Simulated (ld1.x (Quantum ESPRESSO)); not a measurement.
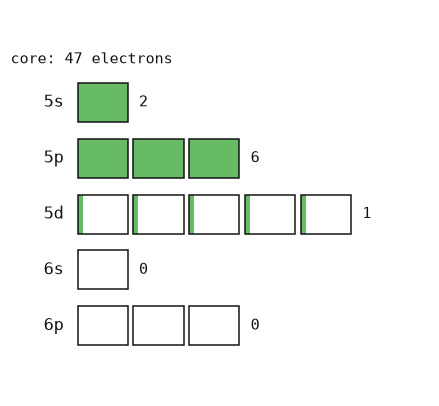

The valence shells of the reference configuration: a box for each of the 2l + 1 orbitals, shaded by the share of the shell that is filled, with the electron count at the right.

**Run report: Ce, pseudopotential generation (part 1 of 2)**

- system: cerium (Ce, Z = 58), core [Kr] 4d10 4f1, reference valence 5s2 5p6 5d1 6s0 6p0 (an ion of charge +2), valence charge 11.
- method: TM potential, PBE, scalar-relativistic, made with ld1.x (Quantum ESPRESSO) 7.5

Input file:
```
 &input
   title='Ce', zed=58., rel=1, dft='PBE', iswitch=3,
   config='[Xe] 4f1 5d1 6s0 6p0',
   nld=3, rlderiv=2.35, eminld=-6.0, emaxld=5.0, deld=0.02
 /
 &inputp
   pseudotype=2, tm=.true., lloc=2,
   nlcc=.true., new_core_ps=.true.,
   file_pseudopw='Ce.UPF', file_wfcaegen='ae.wfc', file_wfcncgen='nc.wfc', file_beta='beta', file_chi='chi'
 /
3
5S  1  0   2.00   0.00  1.85  1.85  0.0
5P  2  1   6.00   0.00  1.75  1.75  0.0
5D  3  2   1.00   0.00  2.15  2.15  0.0
 &test
   configts(1)='5s2 5p6 5d1 6s0 6p0'
 /
```

Input of the test run:
```
 &input
   title='Ce', zed=58., rel=1, dft='PBE', iswitch=2,
   config='[Xe] 4f1 5d1 6s0 6p0'
 /
 &test
   file_pseudo='Ce.UPF', nconf=8,
   configts(1)='5s2 5p6 5d1 6s0 6p0',
   configts(2)='5s2 5p6 5d1 6s2 6p0',
   configts(3)='5s2 5p6 5d1 6s1 6p0',
   configts(4)='5s2 5p6 5d0 6s0 6p0',
   configts(5)='5s2 5p6 5d1 6s1 6p1',
   configts(6)='5s2 5p6 5d1 6s1.5 6p0',
   configts(7)='5s2 5p6 5d2 6s0 6p0',
   configts(8)='5s2 5p6 5d1 6s0 6p2'
 /
```

Run as:
```bash
ld1.x < Ce.in > Ce.out
```

Log:
```
     Program LD1 v.7.5
     --------------------------- All-electron run ----------------------------

     Ce
     scalar relativistic calculation

     atomic number is 58.00
     dft =PBE   lsd =0 sic =0 latt =0  beta=0.20 tr2=1.0E-14
     Exchange-correlation= PBE
                           (   1   4   3   4   0   0   0)
     mesh =1255 r(mesh) = 100.94310 a.u. xmin = -7.00 dx = 0.01250
     1 Ry =  13.60569312 eV, c = 137.03599908

     n l     nl                  e(Ry)          e(Ha)          e(eV)
     1 0     1S 1( 2.00)     -2960.8350     -1480.4175    -40284.2120
     2 0     2S 1( 2.00)      -474.8670      -237.4335     -6460.8940
     2 1     2P 1( 6.00)      -425.3731      -212.6865     -5787.4956
     3 0     3S 1( 2.00)      -102.9983       -51.4992     -1401.3635
     3 1     3P 1( 6.00)       -87.2598       -43.6299     -1187.2299
     4 0     4S 1( 2.00)       -21.5957       -10.7979      -293.8249
     4 1     4P 1( 6.00)       -16.4585        -8.2293      -223.9299
     3 2     3D 1(10.00)       -64.9111       -32.4555      -883.1602
     5 0     5S 1( 2.00)        -3.9228        -1.9614       -53.3724
     5 1     5P 1( 6.00)        -2.6411        -1.3206       -35.9346
     4 2     4D 1(10.00)        -9.0658        -4.5329      -123.3464
     4 3     4F 1( 1.00)        -1.3361        -0.6681       -18.1791
     5 2     5D 1( 1.00)        -1.0918        -0.5459       -14.8545
     6 0     6S 1( 0.00)        -1.0116        -0.5058       -13.7631
     6 1     6P 1( 0.00)        -0.7409        -0.3704       -10.0800

     final scf error:  5.7E-15 reached in  34 iterations

     Etot =  -17719.659619 Ry,   -8859.829810 Ha, -241088.251026 eV

     Ekin =   18782.129317 Ry,    9391.064658 Ha,  255543.887681 eV
     Encl =  -42870.493766 Ry,  -21435.246883 Ha, -583282.782208 eV
     Eh   =    6786.519454 Ry,    3393.259727 Ha,   92335.301067 eV
     Exc  =    -417.814625 Ry,    -208.907312 Ha,   -5684.657568 eV

     normalization and overlap integrals

     s(1S/1S) =  1.000000  <r> =   0.0246  <r2> =    0.0008  r(max) =   0.0158
     s(2S/2S) =  1.000000  <r> =   0.1052  <r2> =    0.0131  r(max) =   0.0887
     s(2P/2P) =  1.000000  <r> =   0.0924  <r2> =    0.0104  r(max) =   0.0717
     s(3S/3S) =  1.000000  <r> =   0.2786  <r2> =    0.0887  r(max) =   0.2534
     s(3P/3P) =  1.000000  <r> =   0.2767  <r2> =    0.0887  r(max) =   0.2502
     s(4S/4S) =  1.000000  <r> =   0.6373  <r2> =    0.4580  r(max) =   0.5928
     s(4P/4P) =  1.000000  <r> =   0.6747  <r2> =    0.5174  r(max) =   0.6154
     s(3D/3D) =  1.000000  <r> =   0.2536  <r2> =    0.0758  r(max) =   0.2049
     s(5S/5S) =  1.000000  <r> =   1.5148  <r2> =    2.5746  r(max) =   1.3697
     s(5P/5P) =  1.000000  <r> =   1.7457  <r2> =    3.4423  r(max) =   1.5520
     s(4D/4D) =  1.000000  <r> =   0.7441  <r2> =    0.6420  r(max) =   0.6551
     s(4F/4F) =  1.000000  <r> =   1.0870  <r2> =    1.5435  r(max) =   0.7061
     s(5D/5D) =  1.000000  <r> =   2.5414  <r2> =    7.4675  r(max) =   2.0690
     s(6S/6S) =  1.000000  <r> =   3.6960  <r2> =   15.2247  r(max) =   3.3688
     s(6P/6P) =  1.000000  <r> =   4.4330  <r2> =   21.9040  r(max) =   4.0636

     ------------------------ End of All-electron run ------------------------

     --------------------- Generating NC pseudopotential ---------------------

      Generating local pot.: lloc=2, matching radius rcloc =   2.1500

      Computing core charge for nlcc:

       r > 1.12 : true rho core
      Core charge pseudized with two Bessel functions
      Integrated core pseudo-charge :  21.43

      Wfc   5S  rcut= 1.849  Using Troullier-Martins method

      Wfc   5P  rcut= 1.759  Using Troullier-Martins method

     ------------------- End of pseudopotential generation -------------------

     --------------------------- All-electron run ----------------------------

     Ce
     scalar relativistic calculation

     atomic number is 58.00
     dft =PBE   lsd =0 sic =0 latt =0  beta=0.20 tr2=1.0E-14
     Exchange-correlation= PBE
                           (   1   4   3   4   0   0   0)
     mesh =1255 r(mesh) = 100.94310 a.u. xmin = -7.00 dx = 0.01250
     1 Ry =  13.60569312 eV, c = 137.03599908

     n l     nl                  e(Ry)          e(Ha)          e(eV)
     1 0     1S 1( 2.00)     -2960.8350     -1480.4175    -40284.2120
     2 0     2S 1( 2.00)      -474.8670      -237.4335     -6460.8940
     2 1     2P 1( 6.00)      -425.3731      -212.6865     -5787.4956
     3 0     3S 1( 2.00)      -102.9983       -51.4992     -1401.3635
     3 1     3P 1( 6.00)       -87.2598       -43.6299     -1187.2299
     4 0     4S 1( 2.00)       -21.5957       -10.7979      -293.8249
     4 1     4P 1( 6.00)       -16.4585        -8.2293      -223.9299
     3 2     3D 1(10.00)       -64.9111       -32.4555      -883.1602
     5 0     5S 1( 2.00)        -3.9228        -1.9614       -53.3724
     5 1     5P 1( 6.00)        -2.6411        -1.3206       -35.9346
     4 2     4D 1(10.00)        -9.0658        -4.5329      -123.3464
     4 3     4F 1( 1.00)        -1.3361        -0.6681       -18.1791
     5 2     5D 1( 1.00)        -1.0918        -0.5459       -14.8545
     6 0     6S 1( 0.00)        -1.0116        -0.5058       -13.7631
     6 1     6P 1( 0.00)        -0.7409        -0.3704       -10.0800

     final scf error:  5.7E-15 reached in  34 iterations

     Etot =  -17719.659619 Ry,   -8859.829810 Ha, -241088.251026 eV

     Ekin =   18782.129317 Ry,    9391.064658 Ha,  255543.887681 eV
     Encl =  -42870.493766 Ry,  -21435.246883 Ha, -583282.782208 eV
     Eh   =    6786.519454 Ry,    3393.259727 Ha,   92335.301067 eV
     Exc  =    -417.814625 Ry,    -208.907312 Ha,   -5684.657568 eV

     normalization and overlap integrals

     s(1S/1S) =  1.000000  <r> =   0.0246  <r2> =    0.0008  r(max) =   0.0158
     s(2S/2S) =  1.000000  <r> =   0.1052  <r2> =    0.0131  r(max) =   0.0887
     s(2P/2P) =  1.000000  <r> =   0.0924  <r2> =    0.0104  r(max) =   0.0717
     s(3S/3S) =  1.000000  <r> =   0.2786  <r2> =    0.0887  r(max) =   0.2534
     s(3P/3P) =  1.000000  <r> =   0.2767  <r2> =    0.0887  r(max) =   0.2502
     s(4S/4S) =  1.000000  <r> =   0.6373  <r2> =    0.4580  r(max) =   0.5928
     s(4P/4P) =  1.000000  <r> =   0.6747  <r2> =    0.5174  r(max) =   0.6154
     s(3D/3D) =  1.000000  <r> =   0.2536  <r2> =    0.0758  r(max) =   0.2049
     s(5S/5S) =  1.000000  <r> =   1.5148  <r2> =    2.5746  r(max) =   1.3697
     s(5P/5P) =  1.000000  <r> =   1.7457  <r2> =    3.4423  r(max) =   1.5520
     s(4D/4D) =  1.000000  <r> =   0.7441  <r2> =    0.6420  r(max) =   0.6551
     s(4F/4F) =  1.000000  <r> =   1.0870  <r2> =    1.5435  r(max) =   0.7061
     s(5D/5D) =  1.000000  <r> =   2.5414  <r2> =    7.4675  r(max) =   2.0690
     s(6S/6S) =  1.000000  <r> =   3.6960  <r2> =   15.2247  r(max) =   3.3688
     s(6P/6P) =  1.000000  <r> =   4.4330  <r2> =   21.9040  r(max) =   4.0636

     ------------------------ End of All-electron run ------------------------

     Computing logarithmic derivative in   2.35921

       Warning: n=2, l=0 expected 1 nodes, found 2
       Setting wfc to zero for this iteration
       (This warning will only be printed once per wavefunction)

     Computing logarithmic derivative in   2.35921
     Computing the partial wave expansion
     R is outside the sphere for l=    0 j= 0.00
     R is outside the sphere for l=    1 j= 0.00
       no projector for channel:   2

     ---------------------- Testing the pseudopotential ----------------------

     Ce
     scalar relativistic calculation

     atomic number is 58.00   valence charge is 11.00
     dft =PBE   lsd =0 sic =0 latt =0  beta=0.20 tr2=1.0E-14
     mesh =1255 r(mesh) = 100.94310 xmin = -7.00 dx = 0.01250

     n l     nl             e AE (Ry)        e PS (Ry)    De AE-PS (Ry)
     1 0     5S   1( 2.00)       -3.92280       -3.92281        0.00001
     2 1     5P   1( 6.00)       -2.64115       -2.64116        0.00001
     3 2     5D   1( 1.00)       -1.09179       -1.09178       -0.00000
     2 0     6S   1( 0.00)       -1.01157       -1.01157        0.00000
     3 1     6P   1( 0.00)       -0.74086       -0.75376        0.01289  !

     eps = 1.8E-18  iter =  6

     Etot =  -17719.659619 Ry,   -8859.829810 Ha, -241088.251026 eV
     Etotps =  -122.555352 Ry,     -61.277676 Ha,   -1667.450504 eV

     Ekin =      15.582489 Ry,       7.791244 Ha,     212.010559 eV
     Encl =    -108.479457 Ry,     -54.239728 Ha,   -1475.938197 eV
     Ehrt =      40.865841 Ry,      20.432920 Ha,     556.008086 eV
     Ecxc =     -68.654883 Ry,     -34.327441 Ha,    -934.097268 eV
     (Ecc =     -58.674970 Ry,     -29.337485 Ha,    -798.313631 eV)
     Epseu=      -1.869341 Ry,      -0.934671 Ha,     -25.433683 eV

     ---------------------- End of pseudopotential test ----------------------
```

Output of the test run (extracts):
```
     ---------------------- Testing the pseudopotential ----------------------

     Ce
     scalar relativistic calculation

     atomic number is 58.00   valence charge is 11.00
     dft =PBE   lsd =0 sic =0 latt =0  beta=0.20 tr2=1.0E-14
     mesh =1255 r(mesh) = 100.94310 xmin = -7.00 dx = 0.01250

     n l     nl             e AE (Ry)        e PS (Ry)    De AE-PS (Ry)
     1 0     5S   1( 2.00)       -3.92280       -3.92281        0.00001
     2 1     5P   1( 6.00)       -2.64115       -2.64116        0.00001
     3 2     5D   1( 1.00)       -1.09179       -1.09178       -0.00000
     2 0     6S   1( 0.00)       -1.01157       -1.01157        0.00000
     3 1     6P   1( 0.00)       -0.74086       -0.75376        0.01289  !

     eps = 1.6E-15  iter =  4

     Etot =  -17719.659619 Ry,   -8859.829810 Ha, -241088.251027 eV
     Etotps =  -122.555352 Ry,     -61.277676 Ha,   -1667.450517 eV

     Ekin =      15.582488 Ry,       7.791244 Ha,     212.010547 eV
     Encl =    -108.479457 Ry,     -54.239728 Ha,   -1475.938198 eV
     Ehrt =      40.865841 Ry,      20.432920 Ha,     556.008087 eV
     Ecxc =     -68.654883 Ry,     -34.327441 Ha,    -934.097268 eV
     (Ecc =     -58.674970 Ry,     -29.337485 Ha,    -798.313631 eV)
     Epseu=      -1.869341 Ry,      -0.934671 Ha,     -25.433683 eV

     ---------------------- End of pseudopotential test ----------------------

     ---------------------- Testing the pseudopotential ----------------------

     Ce
     scalar relativistic calculation

     atomic number is 58.00   valence charge is 11.00
     dft =PBE   lsd =0 sic =0 latt =0  beta=0.20 tr2=1.0E-14
     mesh =1255 r(mesh) = 100.94310 xmin = -7.00 dx = 0.01250

     n l     nl             e AE (Ry)        e PS (Ry)    De AE-PS (Ry)
     1 0     5S   1( 2.00)       -2.98328       -4.43598        1.45270  !
     2 1     5P   1( 6.00)       -1.70700       -3.13354        1.42654  !
     3 2     5D   1( 1.00)       -0.22482       -0.36090        0.13608  !
     2 0     6S   1( 2.00)       -0.27522       -0.27522        0.00000
     3 1     6P   1( 0.00)       -0.09909       -0.06227       -0.03682  !

     eps = 5.5E-15  iter = 41

     Etot =  -17720.920199 Ry,   -8860.460100 Ha, -241105.402089 eV
     Etotps =  -122.120704 Ry,     -61.060352 Ha,   -1661.536824 eV
     dEtot_ae =      -1.260580 Ry
     dEtot_ps =       0.434648 Ry,   Delta E=      -1.695228 Ry

     Ekin =      14.058110 Ry,       7.029055 Ha,     191.270324 eV
     Encl =    -102.581674 Ry,     -51.290837 Ha,   -1395.694773 eV
     Ehrt =      36.475062 Ry,      18.237531 Ha,     496.268506 eV
     Ecxc =     -68.159167 Ry,     -34.079584 Ha,    -927.352713 eV
     (Ecc =     -58.674970 Ry,     -29.337485 Ha,    -798.313631 eV)
     Epseu=      -1.913035 Ry,      -0.956518 Ha,     -26.028168 eV

     ---------------------- End of pseudopotential test ----------------------

     ---------------------- Testing the pseudopotential ----------------------

     Ce
     scalar relativistic calculation

     atomic number is 58.00   valence charge is 11.00
     dft =PBE   lsd =0 sic =0 latt =0  beta=0.20 tr2=1.0E-14
     mesh =1255 r(mesh) = 100.94310 xmin = -7.00 dx = 0.01250

     n l     nl             e AE (Ry)        e PS (Ry)    De AE-PS (Ry)
     1 0     5S   1( 2.00)       -3.41721       -3.92281        0.50560  !
     2 1     5P   1( 6.00)       -2.13984       -2.64116        0.50132  !
     3 2     5D   1( 1.00)       -0.62936       -1.09178        0.46242  !
     2 0     6S   1( 1.00)       -0.62399       -0.62399        0.00000
     3 1     6P   1( 0.00)       -0.40113       -0.34333       -0.05781  !

     eps = 2.5E-15  iter = 26

     Etot =  -17720.474066 Ry,   -8860.237033 Ha, -241099.332135 eV
     Etotps =  -123.179347 Ry,     -61.589673 Ha,   -1675.940393 eV
     dEtot_ae =      -0.814446 Ry
     dEtot_ps =      -0.623994 Ry,   Delta E=      -0.190452 Ry

     Ekin =      14.958493 Ry,       7.479247 Ha,     203.520666 eV
     Encl =    -108.479456 Ry,     -54.239728 Ha,   -1475.938192 eV
     Ehrt =      40.865840 Ry,      20.432920 Ha,     556.008082 eV
     Ecxc =     -68.654883 Ry,     -34.327441 Ha,    -934.097267 eV
     (Ecc =     -58.674970 Ry,     -29.337485 Ha,    -798.313631 eV)
     Epseu=      -1.869341 Ry,      -0.934671 Ha,     -25.433683 eV

     ---------------------- End of pseudopotential test ----------------------

     ---------------------- Testing the pseudopotential ----------------------

     Ce
     scalar relativistic calculation

     atomic number is 58.00   valence charge is 11.00
     dft =PBE   lsd =0 sic =0 latt =0  beta=0.20 tr2=1.0E-14
     mesh =1255 r(mesh) = 100.94310 xmin = -7.00 dx = 0.01250

     n l     nl             e AE (Ry)        e PS (Ry)    De AE-PS (Ry)
     1 0     5S   1( 2.00)       -4.67952       -4.68349        0.00397
     2 1     5P   1( 6.00)       -3.37517       -3.37915        0.00398
     3 2     5D   1( 0.00)       -1.73911       -1.74199        0.00289
     2 0     6S   1( 0.00)       -1.51986       -1.51986        0.00000
     3 1     6P   1( 0.00)       -1.18253       -1.21217        0.02964  !

     eps = 9.5E-16  iter =  7

     Etot =  -17718.250004 Ry,   -8859.125002 Ha, -241069.072228 eV
     Etotps =  -121.144375 Ry,     -60.572187 Ha,   -1648.253189 eV
     dEtot_ae =       1.409616 Ry
     dEtot_ps =       1.410978 Ry,   Delta E=      -0.001362 Ry

     Ekin =      14.235430 Ry,       7.117715 Ha,     193.682893 eV
     Encl =     -99.840454 Ry,     -49.920227 Ha,   -1358.398581 eV
     Ehrt =      34.404079 Ry,      17.202040 Ha,     468.091345 eV
     Ecxc =     -68.025775 Ry,     -34.012888 Ha,    -925.537820 eV
     (Ecc =     -58.674970 Ry,     -29.337485 Ha,    -798.313631 eV)
     Epseu=      -1.917655 Ry,      -0.958828 Ha,     -26.091026 eV

     ---------------------- End of pseudopotential test ----------------------

     ---------------------- Testing the pseudopotential ----------------------

     Ce
     scalar relativistic calculation

     atomic number is 58.00   valence charge is 11.00
     dft =PBE   lsd =0 sic =0 latt =0  beta=0.20 tr2=1.0E-14
     mesh =1255 r(mesh) = 100.94310 xmin = -7.00 dx = 0.01250

     n l     nl             e AE (Ry)        e PS (Ry)    De AE-PS (Ry)
     1 0     5S   1( 2.00)       -3.06684       -1.65997       -1.40686  !
     2 1     5P   1( 6.00)       -1.78934       -0.04444       -1.74490  !
     3 2     5D   1( 1.00)       -0.29073       -0.00000       -0.29073  !
     2 0     6S   1( 1.00)       -0.32100       -0.02889       -0.29211  !
     3 1     6P   1( 1.00)       -0.13708       -0.00013       -0.13694  !

     eps = 8.1E-15  iter = 61

     Etot =  -17720.740145 Ry,   -8860.370073 Ha, -241102.952328 eV
     Etotps =   -62.473872 Ry,     -31.236936 Ha,    -850.000332 eV
     dEtot_ae =      -1.080526 Ry
     dEtot_ps =      60.081480 Ry,   Delta E=     -61.162006 Ry

     Ekin =       3.483434 Ry,       1.741717 Ha,      47.394540 eV
     Encl =      -6.927623 Ry,      -3.463811 Ha,     -94.255108 eV
     Ehrt =       0.231891 Ry,       0.115946 Ha,       3.155043 eV
     Ecxc =     -59.261575 Ry,     -29.630788 Ha,    -806.294807 eV
     (Ecc =     -58.674970 Ry,     -29.337485 Ha,    -798.313631 eV)

     ---------------------- End of pseudopotential test ----------------------

     ---------------------- Testing the pseudopotential ----------------------

     Ce
     scalar relativistic calculation

     atomic number is 58.00   valence charge is 11.00
     dft =PBE   lsd =0 sic =0 latt =0  beta=0.20 tr2=1.0E-14
     mesh =1255 r(mesh) = 100.94310 xmin = -7.00 dx = 0.01250

     n l     nl             e AE (Ry)        e PS (Ry)    De AE-PS (Ry)
     1 0     5S   1( 2.00)       -3.19035       -3.92281        0.73246  !
     2 1     5P   1( 6.00)       -1.91382       -2.64116        0.72734  !
     3 2     5D   1( 1.00)       -0.41909       -1.09178        0.67269  !
     2 0     6S   1( 1.50)       -0.44456       -0.44456        0.00000
     3 1     6P   1( 0.00)       -0.24457       -0.20142       -0.04315  !

     eps = 2.3E-15  iter = 27

     Etot =  -17720.740769 Ry,   -8860.370385 Ha, -241102.960819 eV
     Etotps =  -123.222190 Ry,     -61.611095 Ha,   -1676.523305 eV
     dEtot_ae =      -1.081150 Ry
     dEtot_ps =      -0.666838 Ry,   Delta E=      -0.414312 Ry

     Ekin =      14.915650 Ry,       7.457825 Ha,     202.937753 eV
     Encl =    -108.479456 Ry,     -54.239728 Ha,   -1475.938189 eV
     Ehrt =      40.865840 Ry,      20.432920 Ha,     556.008080 eV
     Ecxc =     -68.654883 Ry,     -34.327441 Ha,    -934.097267 eV
     (Ecc =     -58.674970 Ry,     -29.337485 Ha,    -798.313631 eV)
     Epseu=      -1.869341 Ry,      -0.934671 Ha,     -25.433683 eV

     ---------------------- End of pseudopotential test ----------------------

     ---------------------- Testing the pseudopotential ----------------------

     Ce
     scalar relativistic calculation

     atomic number is 58.00   valence charge is 11.00
     dft =PBE   lsd =0 sic =0 latt =0  beta=0.20 tr2=1.0E-14
     mesh =1255 r(mesh) = 100.94310 xmin = -7.00 dx = 0.01250

     n l     nl             e AE (Ry)        e PS (Ry)    De AE-PS (Ry)
     1 0     5S   1( 2.00)       -3.26672       -3.26424       -0.00247
     2 1     5P   1( 6.00)       -2.00010       -1.99774       -0.00235
     3 2     5D   1( 2.00)       -0.52983       -0.52861       -0.00122
     2 0     6S   1( 0.00)       -0.55955       -0.55955        0.00000
     3 1     6P   1( 0.00)       -0.35335       -0.35864        0.00530  !

     eps = 3.0E-15  iter = 10

     Etot =  -17720.461758 Ry,   -8860.230879 Ha, -241099.164678 eV
     Etotps =  -123.356732 Ry,     -61.678366 Ha,   -1678.353834 eV
     dEtot_ae =      -0.802139 Ry
     dEtot_ps =      -0.801379 Ry,   Delta E=      -0.000760 Ry

     Ekin =      16.493529 Ry,       8.246765 Ha,     224.405895 eV
     Encl =    -115.886453 Ry,     -57.943226 Ha,   -1576.715513 eV
     Ehrt =      47.040046 Ry,      23.520023 Ha,     640.012432 eV
     Ecxc =     -69.165889 Ry,     -34.582944 Ha,    -941.049854 eV
     (Ecc =     -58.674970 Ry,     -29.337485 Ha,    -798.313631 eV)
     Epseu=      -1.837965 Ry,      -0.918983 Ha,     -25.006793 eV

     ---------------------- End of pseudopotential test ----------------------

     ---------------------- Testing the pseudopotential ----------------------

     Ce
     scalar relativistic calculation

     atomic number is 58.00   valence charge is 11.00
     dft =PBE   lsd =0 sic =0 latt =0  beta=0.20 tr2=1.0E-14
     mesh =1255 r(mesh) = 100.94310 xmin = -7.00 dx = 0.01250

     n l     nl             e AE (Ry)        e PS (Ry)    De AE-PS (Ry)
     1 0     5S   1( 2.00)       -3.14465       -3.12781       -0.01684  !
     2 1     5P   1( 6.00)       -1.86559       -1.85109       -0.01449  !
     3 2     5D   1( 1.00)       -0.35042       -0.34105       -0.00937  !
     2 0     6S   1( 0.00)       -0.35993       -0.35993        0.00000
     3 1     6P   1( 2.00)       -0.16929       -0.16986        0.00057

     eps = 4.7E-15  iter = 15

     Etot =  -17720.552859 Ry,   -8860.276430 Ha, -241100.404175 eV
     Etotps =  -123.458397 Ry,     -61.729198 Ha,   -1679.737061 eV
     dEtot_ae =      -0.893240 Ry
     dEtot_ps =      -0.903044 Ry,   Delta E=       0.009804 Ry

     Ekin =      16.102892 Ry,       8.051446 Ha,     219.091012 eV
     Encl =    -117.197470 Ry,     -58.598735 Ha,   -1594.552816 eV
     Ehrt =      48.636686 Ry,      24.318343 Ha,     661.735826 eV
     Ecxc =     -69.143399 Ry,     -34.571699 Ha,    -940.743863 eV
     (Ecc =     -58.674970 Ry,     -29.337485 Ha,    -798.313631 eV)
     Epseu=      -1.857106 Ry,      -0.928553 Ha,     -25.267221 eV

     ---------------------- End of pseudopotential test ----------------------
```

(Continued in part 2.) Outcome of the run: generated, with a ghost state; ld1.x warns of wrong node counts.

Timing: the calculation behind this took 5.1 s of wall time on one thread (processor not recorded).
